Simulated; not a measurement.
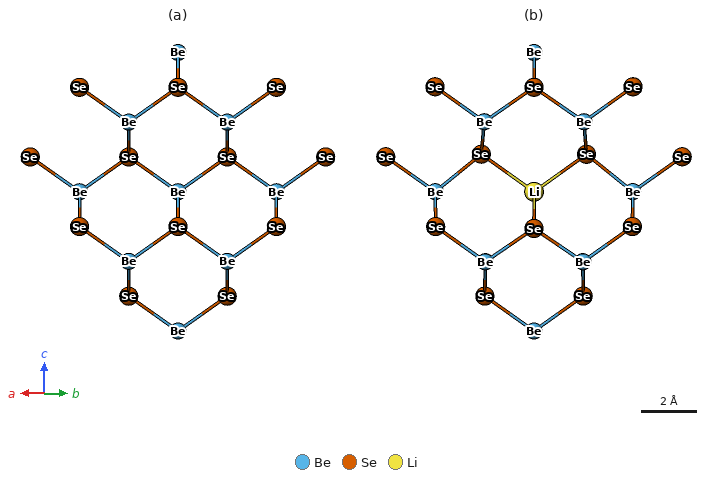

Left: perfect BeSe. Right: the same region with one point defect, after relaxing the atoms in a supercell of 64 sites. Style: ball-and-stick. Shown: the atoms within 6.0 Å of one point, in a slice 5.0 Å thick across the line of sight, along [110].

All numbers below come from DFT, PBEsol, PAW, plane waves. Set-up: plane-wave cutoff 420 eV; k-point mesh 1 × 1 × 1; mesh shifted by (0.25, 0.25, 0.25); collinear spin. Fermi-Dirac smearing of 0.01 eV. The axes drawn are those of the host's conventional cell.

What kind of defect was made?

Answer. A beryllium atom is replaced by lithium.

The charge state of the cell is 0.

What does the relaxation do around it?

Answer. In the host the Be atom has 4 Se at 2.22 Å; the Li atom ends with 4 Se at 2.34 to 2.38 Å. Of the host's atoms, a selenium atom moves furthest from its site, by 0.16 Å. The cell's net moment is 0.97 μB.

Cost: the PBEsol relaxation behind this (64 atoms in its input) needed 4.5 s of wall time on one NVIDIA GB200 GPU, with 8 threads of Arm Neoverse V2. The machine was shared, so the time is rough. The program was a development build.
